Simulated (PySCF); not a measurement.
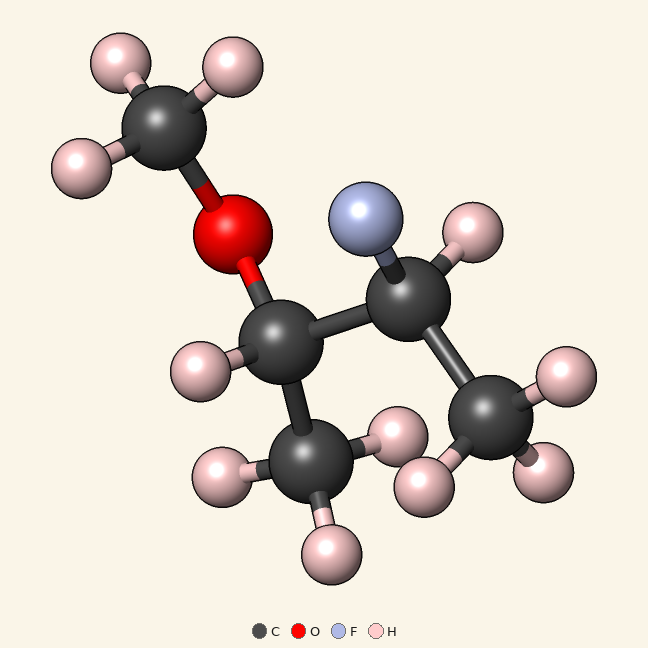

Simulated data, not a measurement (program: PySCF).

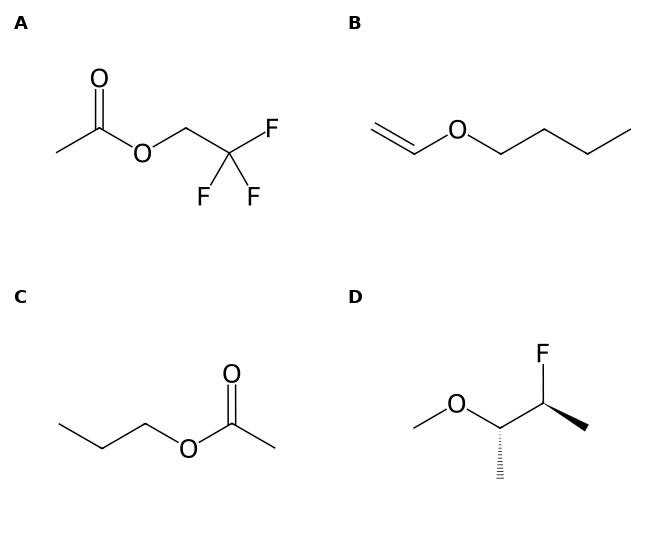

**The first picture shows one of the molecules drawn in the second. Which?**

D, `CO[C@@H](C)[C@H](C)F`.

Timing: 4 timed runs behind this (inputs of 14 to 19 atoms) needed 41 to 93 s of wall time each, on one thread (processor not recorded).
